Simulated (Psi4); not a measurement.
Geometry relaxation of BClF (part 1 of 3)

- system: BClF, multiplicity 2
- method: TPSSh/def2-SVP, UKS, dispersion D3(BJ) (Psi4 1.11)

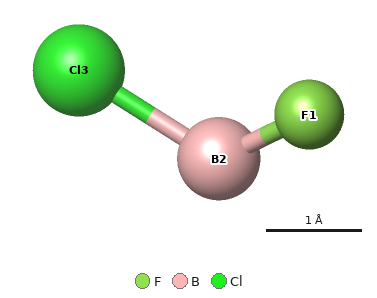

Fig. 1: The structure as given in the input (ball-and-stick view, seen at a tilt; atoms are numbered from 1 in the order of the input).

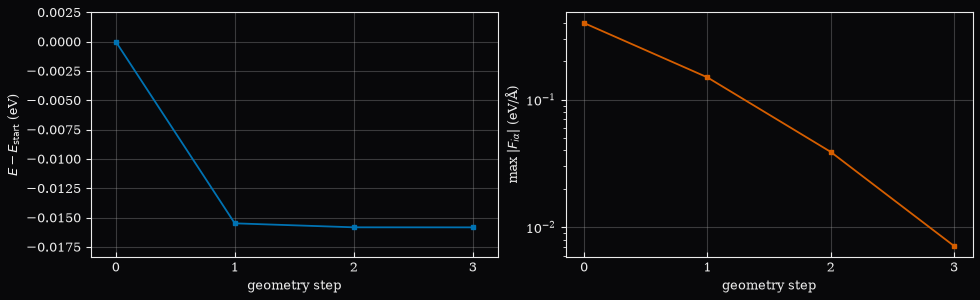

Fig. 2: Progress of the relaxation, step by step (steps are counted from 0).

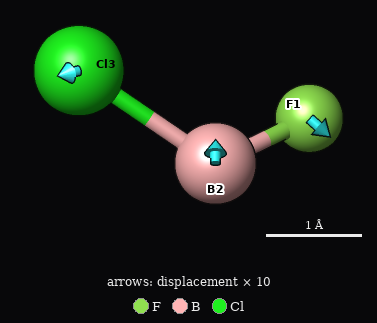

Fig. 3: The starting structure with the displacements as teal arrows, magnified 10 times (ball-and-stick view, seen at a tilt). The two geometries are laid on each other by the best rigid fit. The atom that moves furthest after the best rigid fit is F1 (0.031 Å). Largest moves by element: F 0.031 Å, B 0.030 Å, Cl 0.028 Å. Distances before and after: F1–B2 1.315 → 1.309 Å, B2–Cl3 1.747 → 1.753 Å. Among the angles that change: F1–B2–Cl3 118.1° → 122.0°. After 3 geometry steps the energy has fallen by 0.016 eV. The largest force component goes from 0.4 to 0.0071 eV/Å. (Atoms are counted from 1 in the order of the input.)

The input that produced these results follows, with the program's output.

## The input (calc.py)
```python
import psi4

psi4.set_memory('1600 MB')
psi4.set_num_threads(1)
psi4.set_output_file('bclf.out', False)

geom = psi4.geometry("""
0 2
F      1.449400    -0.768200     1.018700
B      0.354900    -0.746900     0.290100
Cl    -0.248500    -2.263700    -0.333500
symmetry c1
""")

psi4.set_options({
    'basis': 'def2-SVP',
    'reference': 'uks',
    'geom_maxiter': 50,
})

E = psi4.optimize('TPSSH-D3BJ')
print(f'total energy {E:.8f} hartree = {E * 27.211386:.5f} eV')
geom.save_xyz_file('final.xyz', False)
```

Launch command:
```bash
python calc.py
```

## The program's output
```
Psi4 1.11 release

gradient() will perform analytic gradient computation.

   => Loading Basis Set <=

    Name: DEF2-SVP
    Role: ORBITAL
    Keyword: BASIS

   => TPSSH-D3(BJ): Empirical Dispersion <=

        s6 =       1.000000
        s8 =       2.238200
        a1 =       0.452900
        a2 =       4.655000

         ---------------------------------------------------------
                                   SCF
                              UKS Reference
                        1 Threads,   1525 MiB Core
         ---------------------------------------------------------

  ==> Geometry <==

    Molecular point group: c1
    Full point group: Cs

    Geometry (in Angstrom), charge = 0, multiplicity = 2:

       Center              X                  Y                   Z               Mass
    ------------   -----------------  -----------------  -----------------  -----------------
         F            1.386873808440     0.807048945997     0.000000000000    18.998403162730
         B            0.072042412159     0.828503534221     0.000000000000    11.009305360000
         CL          -0.776162858694    -0.699304889141    -0.000000000000    34.968852682000

  Running in c1 symmetry.

  Rotational constants: A =      3.26331  B =      0.18829  C =      0.17802 [cm^-1]
  Rotational constants: A =  97831.72084  B =   5644.71398  C =   5336.79077 [MHz]
  Nuclear repulsion =   74.564981395370893

  Charge       = 0
  Multiplicity = 2
  Electrons    = 31
  Nalpha       = 16
  Nbeta        = 15

  ==> Algorithm <==

  SCF Algorithm Type is DF.
  DIIS enabled.
  MOM disabled.
  Fractional occupation disabled.
  Guess Type is SAD.
  Energy threshold   = 1.00e-08
  Density threshold  = 1.00e-08
  Integral threshold = 1.00e-12

  ==> Primary Basis <==

  Basis Set: DEF2-SVP
    Blend: DEF2-SVP
    Number of shells: 20
    Number of basis functions: 46
    Number of Cartesian functions: 49
    Spherical Harmonics?: true
    Max angular momentum: 2

  ==> DFT Potential <==

   => LibXC <=

    Version 7.1.2

   => Composite Functional: TPSSH-D3BJ2B <=

    TPSSh-d3bj2b Hyb-GGA Exchange-Correlation Functional

    Deriv               =              1
    GGA                 =           TRUE
    Meta                =           TRUE

    Exchange Hybrid     =           TRUE
    MP2 Hybrid          =          FALSE

   => Exchange Functionals <=

    0.9000   Tao, Perdew, Staroverov & Scuseria

   => Exact (HF) Exchange <=

    0.1000               HF

   => Correlation Functionals <=

    1.0000   Tao, Perdew, Staroverov & Scuseria

   => LibXC Density Thresholds  <==

    XC_HYB_MGGA_XC_TPSSH:  1.00E-15

   => Molecular Quadrature <=

    Radial Scheme          =       TREUTLER
    Pruning Scheme         =           NONE
    Nuclear Scheme         =       TREUTLER

    Blocking Scheme        =         OCTREE
    BS radius alpha        =              1
    Pruning alpha          =              1
    Radial Points          =             75
    Spherical Points       =            302
    Total Points           =          64462
    Total Blocks           =            553
    Max Points             =            256
    Max Functions          =             45
    Weights Tolerance      =       1.00E-15

   => Loading Basis Set <=

    Name: (DEF2-SVP AUX)
    Role: JKFIT
    Keyword: DF_BASIS_SCF

  ==> Integral Setup <==

  DFHelper Memory: AOs need 0.005 GiB; user supplied 0.939 GiB.
  SCF_SUBTYPE=INCORE selected. In-core MEM_DF algorithm will be used.
  Using in-core AOs.

  ==> MemDFJK: Density-Fitted J/K Matrices <==

    J tasked:                   Yes
    K tasked:                   Yes
    wK tasked:                   No
    Memory [MiB]:               961
    Algorithm:                 Core
    Schwarz Cutoff:           1E-12
    Mask sparsity (%):       1.2287
    Fitting Condition:        1E-10

   => Auxiliary Basis Set <=

  Basis Set: (DEF2-SVP AUX)
    Blend: DEF2-UNIVERSAL-JKFIT
    Number of shells: 88
    Number of basis functions: 280
    Number of Cartesian functions: 337
    Spherical Harmonics?: true
    Max angular momentum: 4

  Cached 100.0% of DFT collocation blocks in 0.179 [GiB].

  Minimum eigenvalue in the overlap matrix is 2.3964629121E-02.
  Reciprocal condition number of the overlap matrix is 7.1047722584E-03.
    Using symmetric orthogonalization.

  ==> Pre-Iterations <==

  SCF Guess: Superposition of Atomic Densities via on-the-fly atomic UHF (no occupation information).

   -------------------------
    Irrep   Nso     Nmo
   -------------------------
     A         46      46
   -------------------------
    Total      46      46
   -------------------------

  ==> Iterations <==

                           Total Energy        Delta E     RMS |[F,P]|

   @DF-UKS iter SAD:  -584.42491368065760   -5.84425e+02   0.00000e+00
   @DF-UKS iter   1:  -584.64541712703260   -2.20503e-01   7.14229e-03 ADIIS/DIIS
   @DF-UKS iter   2:  -584.60256577774874    4.28513e-02   1.08185e-02 ADIIS/DIIS
   @DF-UKS iter   3:  -584.68406770006459   -8.15019e-02   1.69542e-03 ADIIS/DIIS
   @DF-UKS iter   4:  -584.68666986117296   -2.60216e-03   2.32690e-04 ADIIS/DIIS
   @DF-UKS iter   5:  -584.68671841953369   -4.85584e-05   1.35986e-04 ADIIS/DIIS
   @DF-UKS iter   6:  -584.68674149995093   -2.30804e-05   2.90410e-05 DIIS
   @DF-UKS iter   7:  -584.68674273475108   -1.23480e-06   4.10214e-06 DIIS
   @DF-UKS iter   8:  -584.68674278134063   -4.65895e-08   1.05719e-06 DIIS
   @DF-UKS iter   9:  -584.68674278416051   -2.81989e-09   2.19922e-07 DIIS
   @DF-UKS iter  10:  -584.68674278427397   -1.13459e-10   6.66413e-08 DIIS
   @DF-UKS iter  11:  -584.68674278428045   -6.48015e-12   1.58388e-08 DIIS
   @DF-UKS iter  12:  -584.68674278428045    0.00000e+00   3.27833e-09 DIIS
  Energy and wave function converged.

  ==> Post-Iterations <==

   Electrons on quadrature grid:
      Nalpha   =   16.0000023316 ; deviation = 2.332e-06
      Nbeta    =   15.0000018745 ; deviation = 1.874e-06
      Ntotal   =   31.0000042060 ; deviation = 4.206e-06

   @Spin Contamination Metric:   2.562455730E-03
   @S^2 Expected:                7.500000000E-01
   @S^2 Observed:                7.525624557E-01
   @S   Expected:                5.000000000E-01
   @S   Observed:                5.000000000E-01

    Orbital Energies [Eh]
    ---------------------

    Alpha Occupied:

       1A   -101.375639     2A    -24.650788     3A     -9.403345
       4A     -7.156773     5A     -7.150482     6A     -7.148945
       7A     -6.833333     8A     -1.204723     9A     -0.836846
      10A     -0.556768    11A     -0.480120    12A     -0.466992
      13A     -0.443850    14A     -0.346074    15A     -0.337351
      16A     -0.231451

    Alpha Virtual:

      17A     -0.065070    18A      0.108737    19A      0.126534
      20A      0.173387    21A      0.245751    22A      0.270403
      23A      0.406590    24A      0.595239    25A      0.630784
      26A      0.685807    27A      0.719894    28A      0.728054
      29A      0.742639    30A      0.883946    31A      0.889686
      32A      1.014446    33A      1.048786    34A      1.161059
      35A      1.213759    36A      1.239192    37A      1.253903
      38A      1.325545    39A      1.480446    40A      1.517599
      41A      1.688064    42A      3.027728    43A      3.030958
      44A      3.279406    45A      3.321019    46A      3.748787

    Beta Occupied:

       1A   -101.374739     2A    -24.648379     3A     -9.402493
       4A     -7.154604     5A     -7.150179     6A     -7.147831
       7A     -6.819496     8A     -1.200086     9A     -0.831219
      10A     -0.549913    11A     -0.469782    12A     -0.464118
      13A     -0.425257    14A     -0.344351    15A     -0.330814

    Beta Virtual:

      16A     -0.103924    17A     -0.028731    18A      0.121399
      19A      0.148497    20A      0.184111    21A      0.287227
      22A      0.297043    23A      0.426578    24A      0.600260
      25A      0.647081    26A      0.703954    27A      0.724475
      28A      0.735726    29A      0.759737    30A      0.888400
      31A      0.896435    32A      1.052670    33A      1.069585
      34A      1.180654    35A      1.219982    36A      1.261144
      37A      1.264638    38A      1.340092    39A      1.497388
      40A      1.531797    41A      1.710528    42A      3.031956
      43A      3.035096    44A      3.284714    45A      3.330841
      46A      3.756541

    Final Occupation by Irrep:
              A
    DOCC [    15 ]
    SOCC [     1 ]
    NA   [    16 ]
    NB   [    15 ]

  @DF-UKS Final Energy:  -584.68674278428045

   => Energetics <=

    Nuclear Repulsion Energy =             74.5649813953708929
    One-Electron Energy =                -955.2341266359755991
    Two-Electron Energy =                 334.6112341113932871
    DFT Exchange-Correlation Energy =     -38.6271517692413937
    Empirical Dispersion Energy =          -0.0016798858275732
    VV10 Nonlocal Energy =                  0.0000000000000000
    Total Energy =                       -584.6867427842804545

  UHF NO Occupations:
  HONO-2 :   14  A 1.9995123
  HONO-1 :   15  A 1.9992936
  HONO-0 :   16  A 1.0000000
  LUNO+0 :   17  A 0.0007064
  LUNO+1 :   18  A 0.0004877
  LUNO+2 :   19  A 0.0000371
  LUNO+3 :   20  A 0.0000207

Computation Completed

Properties will be evaluated at   0.000000,   0.000000,   0.000000 [a0]

Properties computed using the SCF density matrix

 Multipole Moments:

 ------------------------------------------------------------------------------------
     Multipole            Electronic (a.u.)      Nuclear  (a.u.)        Total (a.u.)
 ------------------------------------------------------------------------------------

 L = 1.  Multiply by 2.5417464519 to convert [e a0] to [Debye]
 Dipole X            :          0.6367136           -0.6664918           -0.0297782
 Dipole Y            :          0.9302433           -0.9112730            0.0189703
 Dipole Z            :         -0.0000000           -0.0000000           -0.0000000
 Magnitude           :                                                    0.0353074

 ------------------------------------------------------------------------------------

	total time  =          5 seconds =       0.08 minutes

         ------------------------------------------------------------
                                   SCF GRAD
         ------------------------------------------------------------

  ==> Geometry <==

    Molecular point group: c1
    Full point group: Cs

    Geometry (in Angstrom), charge = 0, multiplicity = 2:

       Center              X                  Y                   Z               Mass
    ------------   -----------------  -----------------  -----------------  -----------------
         F            1.386873808440     0.807048945997     0.000000000000    18.998403162730
         B            0.072042412159     0.828503534221     0.000000000000    11.009305360000
         CL          -0.776162858694    -0.699304889141    -0.000000000000    34.968852682000

  Nuclear repulsion =   74.564981395370893

  ==> Basis Set <==

  Basis Set: DEF2-SVP
    Blend: DEF2-SVP
    Number of shells: 20
    Number of basis functions: 46
    Number of Cartesian functions: 49
    Spherical Harmonics?: true
    Max angular momentum: 2

  ==> DFJKGrad: Density-Fitted SCF Gradients <==

    Gradient:                    1
    J tasked:                  Yes
    K tasked:                  Yes
    wK tasked:                  No
    Integrals threads:           1
    Memory [MiB]:             1144
    Schwarz Cutoff:          1E-12
    Fitting Condition:       1E-10

   => Auxiliary Basis Set <=

  Basis Set: (DEF2-SVP AUX)
    Blend: DEF2-UNIVERSAL-JKFIT
    Number of shells: 88
    Number of basis functions: 280
    Number of Cartesian functions: 337
    Spherical Harmonics?: true
    Max angular momentum: 4

   => Molecular Quadrature <=

    Radial Scheme          =       TREUTLER
    Pruning Scheme         =           NONE
    Nuclear Scheme         =       TREUTLER

    Blocking Scheme        =         OCTREE
    BS radius alpha        =              1
    Pruning alpha          =              1
    Radial Points          =             75
    Spherical Points       =            302
    Total Points           =          64462
    Total Blocks           =            553
    Max Points             =            256
    Max Functions          =             45
    Weights Tolerance      =       1.00E-15

  -Total Gradient:
     Atom            X                  Y                   Z
    ------   -----------------  -----------------  -----------------
       1        0.002802676656    -0.006845757667    -0.000000000000
       2       -0.008922842314     0.005275968764     0.000000000000
       3        0.006223186588     0.001138118088    -0.000000000000

	total time  =          1 seconds =       0.02 minutes

    			-----------------------------------------

    			 OPTKING 3.0: for geometry optimizations

    			        with contributions from

    			-----------------------------------------

	                            ===> Fragment 1 <==

	 Z (Atomic Numbers)          Masses                          Geom
	       9.000000            18.998403          2.62081167  1.52510148  0.00000000
	       5.000000            11.009305          0.13614043  1.56564477  0.00000000
	      17.000000            34.968853         -1.46673523 -1.32149472 -0.00000000

	 - Coordinate -           - BOHR/RAD -       - ANG/DEG -
	 R(1,2)           =         2.485002           1.315006
	 R(2,3)           =         3.302239           1.747470
	 B(1,2,3)         =         2.061290         118.103228

	        --- Internal Coordinate Step in ANG or DEG, aJ/ANG or AJ/DEG ---
	-------------------------------------------------------------------------------
	           Coordinate      Previous         Force          Change          New
	           ----------      --------        ------          ------        ------
	               R(1,2)       1.31501       -0.02329       -0.00236       1.31264
	               R(2,3)       1.74747        0.03367        0.00701       1.75448
	             B(1,2,3)     118.10323        0.00124        3.70955     121.81278
	-------------------------------------------------------------------------------

	                                 ==> Convergence Check <==

	Measures of convergence in internal coordinates in au.
```

Run time: the Psi4 run behind this (3 atoms in its input) needed 16 s (wall time) on one thread of Intel Xeon 6975P-C (Granite Rapids). The host was shared with other jobs.
